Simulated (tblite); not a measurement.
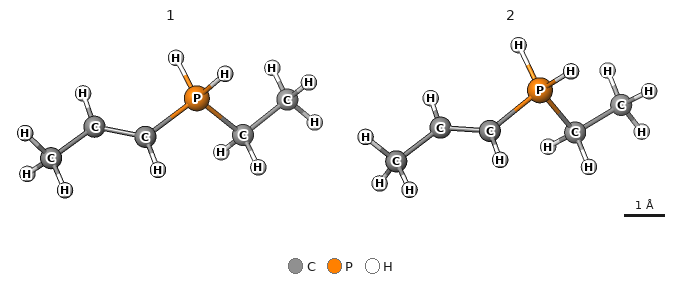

Two geometries of C5H12P (charge +1), drawn at one scale. One is the start of a relaxation, the other its converged end. The picture is a ball-and-stick view, seen at a tilt.

These are results of GFN2-xTB geometry optimisation, gas phase in tblite 0.8.0, not measurements. 

### Which of the two is the end point?

Structure 1 is the relaxed one. After 101 geometry steps the energy has fallen by 4.53 kcal/mol. The atom that moves furthest after the best rigid fit is an H atom (0.47 Å). Largest moves by element: H 0.47 Å, P 0.29 Å, C 0.23 Å. Near-neighbour distances that change, for instance: H–P 1.423 → 1.379 Å, C–C 1.503 → 1.473 Å, C–P 1.795 → 1.816 Å, C–P 1.757 → 1.776 Å. Bond angles that change, for instance: C–P–C 103.4° → 114.3°, C–P–H 113.5° → 107.4°, C–P–H 114.5° → 109.4°.

Timing: the GFN2-xTB geometry optimisation behind this (18 atoms in its input) took 1 s of wall time on one thread of Arm Neoverse N1, with a peak memory of 0.18 GiB. The host was shared, so the time is rough.
